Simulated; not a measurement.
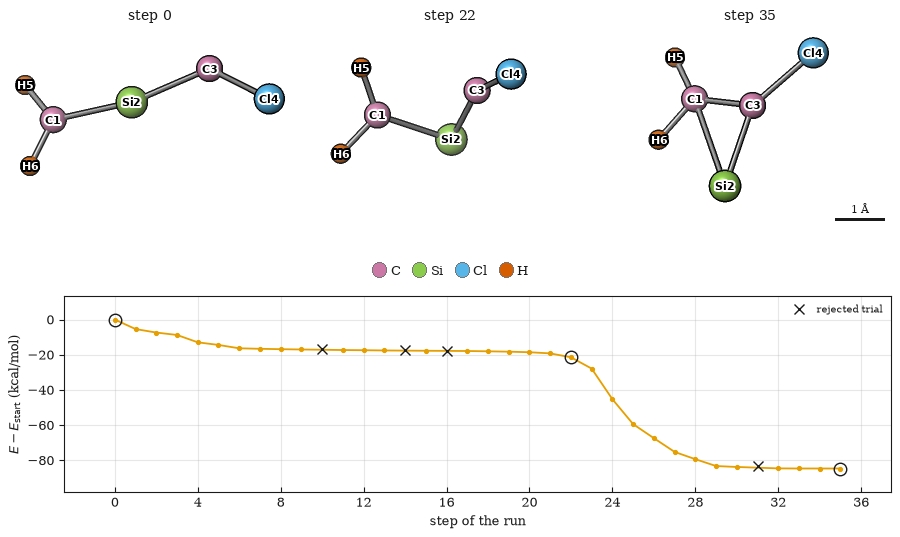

Frames of a relaxation of C$_{2}$H$_{2}$ClSi (charge +1), marked on the history of the run. A ball-and-stick model, seen at a tilt.

These are results of RKS PBE0-D4/def2-TZVP, not measurements.

The input:
```yaml
crystal:
  periodic: [false, false, false]
  atoms:
    - {symbol: C, position_ang: [-0.530810, 1.392400, -0.044110]}
    - {symbol: Si, position_ang: [0.142080, -0.232410, 0.002270]}
    - {symbol: C, position_ang: [1.154340, -1.720470, 0.020330]}
    - {symbol: Cl, position_ang: [0.741450, -3.284650, 0.138650]}
    - {symbol: H, position_ang: [0.093460, 2.275260, -0.128960]}
    - {symbol: H, position_ang: [-1.600520, 1.569870, 0.011810]}
basis:
  gaussian: {orbitals: def2-TZVP}
total_charge: 1
hamiltonian: {xc: pbe0, dispersion: d4}
relax: {f_tol: 0.005, max_steps: 200}
```

Command:
```bash
dft run in.yaml --threads 2 --pin off --events-out ev --progress --plain --max-ram 4352MiB
```

Describe the path.

After 31 accepted moves (35 points after the start) the energy has fallen by 84.6 kcal/mol. Largest force component: 1.2 eV/Å at the start, 0.0011 eV/Å at the end. The line search rejected the trial steps at points 10, 14, 16, 31 of the run. Si2 moves most after the best rigid fit: 1.86 Å. By element the largest moves are Si 1.86 Å, Cl 1.77 Å, C 1.41 Å, H 1.20 Å. Among the contacts that change: C1–C3 3.540 → 1.347 Å, C1–Cl4 4.850 → 2.720 Å, Si2–H6 2.507 → 1.963 Å, C1–Si2 1.759 → 2.173 Å. New bonds form, among them: C1–C3 (3.54 → 1.35 Å). Bond angles that change, for instance: C1–Si2–C3 168.2° → 38.2°, Si2–C1–H6 121.8° → 64.2°, Si2–C1–H5 122.3° → 174.4°. Cost: 94 s on 2 threads of Arm Neoverse V2, on a shared host. From step 0 to 22: Si2 moves most (1.54 Å), energy −21.4 kcal/mol. From step 22 to 35: H6 moves most (0.88 Å), energy −63.2 kcal/mol.
